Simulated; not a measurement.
# Run report: Zr₄SbSi₂O₁₆ (charge +1), nudged elastic band (part 3 of 3)

Zr₄SbSi₂O₁₆ (defect cell, 23 atoms in the cell, total charge +1); DFT PBE, scalar-relativistic, plane waves, PAW, PAW set soft_1, no spin polarisation; cutoff 420 eV, 2×2×2 k-mesh, Gaussian smearing of 0.05 eV. The structure derives from an entry of the Crystallography Open Database. The run did not end well. It belongs to a series of runs on one base structure; here: band between the two ends.

Geometry of the input (Å; fractional positions):
```
6.5592  0.0000  0.0000
0.0000  6.5592  0.0000
0.0000  0.0000  5.9553
Zr 0.0207  0.5117  0.2743
Zr 0.0012  0.0129  0.0234
Si -0.0121  0.0106  0.5223
O  0.5073  0.2785  0.7027
O  0.6572  0.1201  0.0676
O  -0.0191  0.1962  0.3403
O  0.3308  0.0230  0.0591
O  0.4974  0.0371  0.2127
O  0.1702  0.0280  0.7065
O  0.4344  0.8181  0.4633
O  0.3316  0.4289  0.2009
Zr 0.4840  -0.0411  0.7408
Zr 0.5078  0.5374  0.4894
Sb 0.5487  0.4084  -0.0129
Si 0.0096  0.5192  0.7663
O  -0.0014  0.8325  0.3308
O  0.1915  0.5025  0.5831
O  0.5105  0.6622  0.8386
O  0.8225  0.5348  0.5901
O  0.0365  0.6973  0.9550
O  0.7095  0.5350  0.2108
O  -0.0275  0.3307  0.9437
O  0.8050  -0.0164  0.7057
```

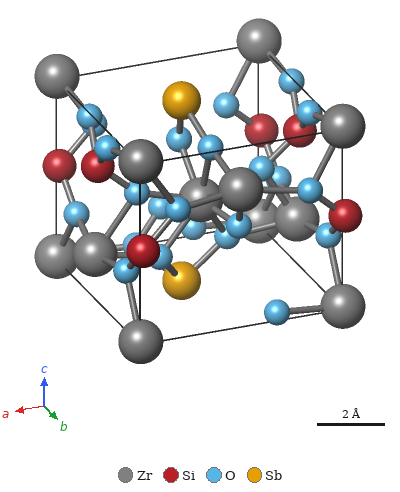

**Figure 1.** The structure as given in the input (ball-and-stick view of the cell of the calculation, seen at an oblique angle). An atom can appear more than once, as a periodic image.

**The last band as extended XYZ, continued**
```
23
Lattice="6.5592 0.0000 0.0000 0.0000 6.5592 0.0000 0.0000 0.0000 5.9553" Properties=species:S:1:pos:R:3:forces:R:3 image=8 energy=-33592.70255
Zr    0.0000    3.2796    1.3931   -0.0001   0.0000   0.0036
Zr    0.0000    0.0000   -0.1424    0.0000   0.0000   0.0039
Si    0.0000    0.0000    2.8921    0.0000   0.0000  -0.0071
O     3.2796    2.1529    4.9873    0.0000   0.0009  -0.0004
O     4.5765    0.0000    0.2549   -0.0017   0.0000   0.0041
O     0.0000    1.2114    1.8173    0.0000  -0.0032   0.0011
O     1.9827    0.0000    0.2549    0.0017   0.0000   0.0041
O     3.2796    1.2701    2.8337    0.0000  -0.0017   0.0033
O     1.2250    0.0000    3.9551   -0.0025   0.0000  -0.0014
O     3.2796    5.2891    2.8337    0.0000   0.0017   0.0033
O     2.1791    3.2796    1.2020   -0.0024   0.0000   0.0004
Zr    3.2796    0.0000    4.5322    0.0000   0.0000   0.0032
Zr    3.2796    3.2796    3.1445    0.0000   0.0000  -0.0028
Sb    3.2796    6.5592    1.5314    0.0000   0.0000  -0.0070
Si    0.0000    3.2796    4.4156    0.0000   0.0000  -0.0020
O     0.0000    5.3478    1.8173    0.0000   0.0032   0.0011
O     1.2015    3.2796    3.3346   -0.0003   0.0000  -0.0006
O     3.2796    4.4063    4.9873    0.0000  -0.0009  -0.0004
O     5.3577    3.2796    3.3346    0.0003   0.0000  -0.0006
O     0.0000    4.4929    5.4860    0.0000  -0.0028  -0.0024
O     4.3801    3.2796    1.2020    0.0024   0.0000   0.0004
O     0.0000    2.0663    5.4860    0.0000   0.0028  -0.0024
O     5.3342    0.0000    3.9551    0.0025   0.0000  -0.0014
```

The PBE path search behind this (23 atoms in its input) lasted 41 min of wall time on 2 threads of Arm Neoverse V2, with a peak memory of 1.3 GiB. Launch command: `dft run input.yaml --threads 2 --pin off --max-ram 5120MiB --backend cpu --events-out ev --progress --plain --runs-dir out`. The host was shared with other jobs. The program was a development build.
